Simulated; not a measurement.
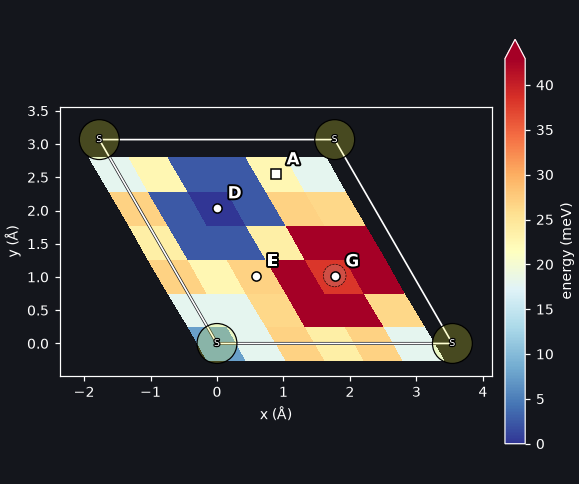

Br on a two-dimensional sheet of ZrS₂ of the 1H type (3 atoms of substrate and one adsorbate in a 1 × 1 cell). 
- Br is moved over the surface cell at a fixed height above a rigid substrate; the origin of the map has the adsorbate above S2; the height is held at 2.50 Å.
- Places are given modulo a cell vector. The map is drawn in real space over the plane of the surface.
- The scan uses a 6 × 6 grid; 10 points were computed and 26 follow by symmetry.
- All energies are given in meV relative to the lowest grid point.
- The magnetic moment jumps between some neighbouring points. With one adsorbate in each 1 × 1 cell, its nearest image is 3.5 Å away, so neighbouring adsorbates interact. At a fixed height the lowest place need not be the adsorption site.
- Method: DFT PBE+D3(BJ), scalar-relativistic, plane waves, PAW. Settings: cutoff 420 eV, k-mesh 9×9×1, gaussian smearing 0.05 eV, spin-polarised.

The picture shows one coloured cell a grid point, labelled circles for the atoms of the top layer and small ones for the second layer, the outline of one cell of the plane, one colour for all values above the top of the scale, lettered points.

Question: Rank the lettered points by energy, lowest first.

Answer: D (0.0 meV), A (22.6 meV), E (26.9 meV), G (38.1 meV).

PAW datasets: the set soft_1.

Run time: the run behind this (4 atoms in its input) took 6.4 min of wall time on one thread of Arm Neoverse V2. Launch command: `dft run input.yaml --threads 1 --pin off --max-ram 3072MiB --backend cpu --events-out ev --progress --plain --runs-dir out`. The host was shared, so the time is rough. The program was a development build.
